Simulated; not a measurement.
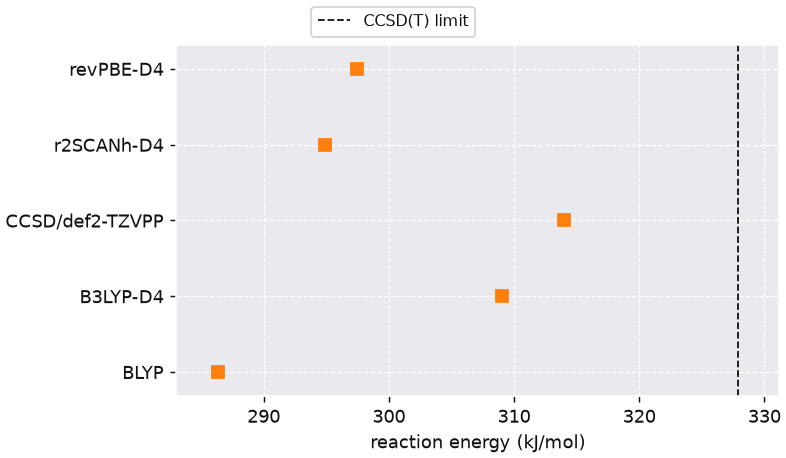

Electronic reaction energy of AlBSiH₅O₂F (O[B](O[SiH3])[AlH][F]) → AlHF ([F][AlH]) [doublet] + BSiH₄O₂ (O[B]O[SiH3]) [doublet] (SMILES in brackets) at several levels (functionals in def2-TZVPP unless a basis is named), isolated molecules at PBE0-D4 triple-zeta geometries, minima by their frequencies, no zero-point or thermal terms. The line is frozen-core CCSD(T) at the basis limit (MP2 extrapolated from triple and quadruple zeta, plus CCSD(T) less MP2 in a smaller set). No dispersion term is added to BLYP. The distance of CCSD/def2-TZVPP to the limit includes basis error. The limit lies 7.4 kJ/mol from CCSD(T)/def2-TZVPP, so the line itself is uncertain by a part of that.

Which level comes closest to the line (CCSD(T) limit), and which misses most?

Closest CCSD/def2-TZVPP (314.0 kJ/mol), against 327.9 kJ/mol; farthest BLYP (286.3 kJ/mol).

What range do the values span, the line included?

From 286.3 kJ/mol (BLYP) to 327.9 kJ/mol (CCSD(T) limit).

Caveats: one conformer of each flexible molecule.
